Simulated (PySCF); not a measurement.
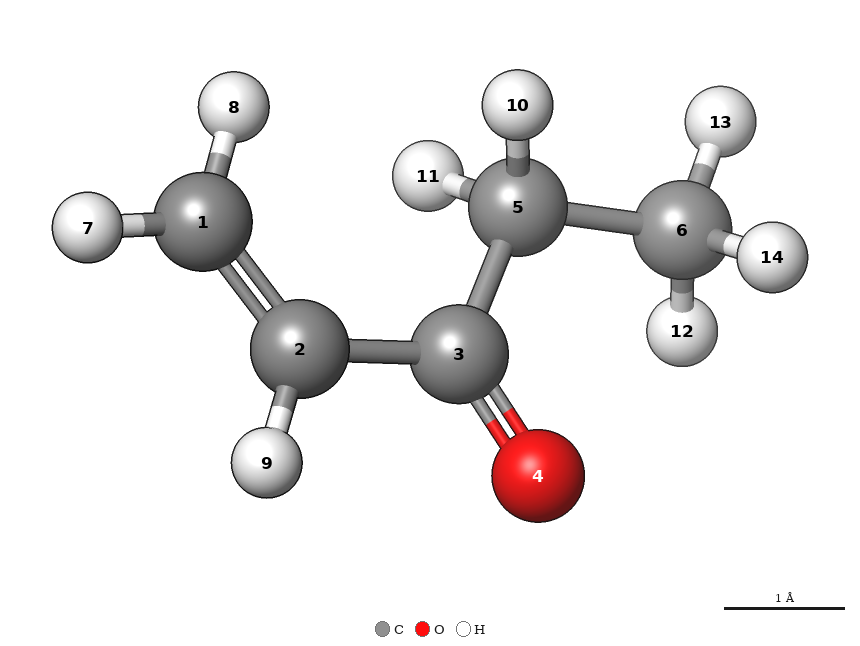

The computed structure is the end point of a PBE0-D3(BJ)/def2-SVP optimisation. No frequency run is at hand to confirm it as a minimum.

Give these bond angles: C1–C2–C3, C1–C2–H9, C2–C1–H7, C2–C1–H8, C2–C3–O4, C3–C5–H10, O4–C3–C5, C5–C6–H12, C5–C6–H13, C5–C6–H14, C6–C5–H10, C6–C5–H11.

| angle | degrees |
| --- | --- |
| C1–C2–C3 | 125.7 |
| C1–C2–H9 | 121.0 |
| C2–C1–H7 | 121.3 |
| C2–C1–H8 | 122.1 |
| C2–C3–O4 | 119.5 |
| C3–C5–H10 | 108.2 |
| O4–C3–C5 | 121.5 |
| C5–C6–H12 | 110.9 |
| C5–C6–H13 | 111.0 |
| C5–C6–H14 | 111.0 |
| C6–C5–H10 | 111.2 |
| C6–C5–H11 | 111.2 |

Time and hardware: the PBE0-D3(BJ)/def2-SVP geometry optimisation behind this (14 atoms in its input) took 55 s (wall time) on one thread of Arm Neoverse V2, with a peak memory of 0.5 GiB. The host was shared with other jobs.
